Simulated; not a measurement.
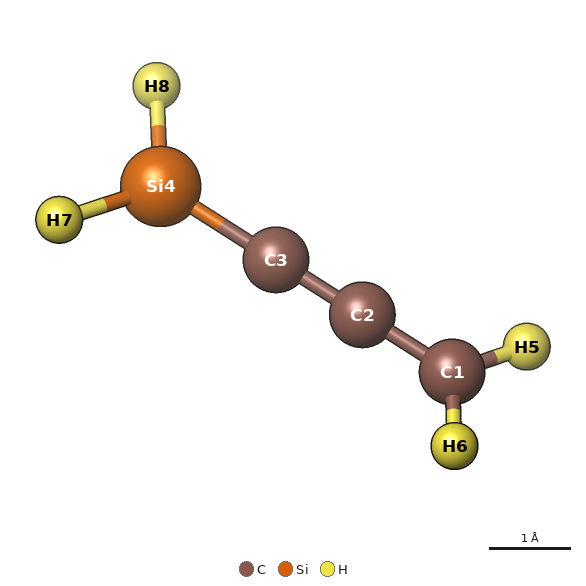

Orthographic view. Depth is shown by fading: the farther an atom, the more it takes the colour of the background. The geometry was computed by an optimisation with PBE-D4/def2-SVP. No frequency run is at hand to confirm it as a minimum.

Give the distance matrix in Å.

```
atom    C1    C2    C3   Si4    H5    H6    H7    H8
  C1  0.00                                          
  C2  1.33  0.00                                    
  C3  2.61  1.28  0.00                              
 Si4  4.33  2.99  1.71  0.00                        
  H5  1.10  2.12  3.32  4.99  0.00                  
  H6  1.10  2.12  3.32  4.99  1.89  0.00            
  H7  5.26  3.98  2.80  1.49  6.10  5.69  0.00      
  H8  5.26  3.98  2.80  1.49  5.69  6.10  2.54  0.00
```

Run time: the calculation behind this (8 atoms in its input) needed 7 s (wall time) on 2 threads of Arm Neoverse V1. The host was shared, so the time is rough. The program was a development build.
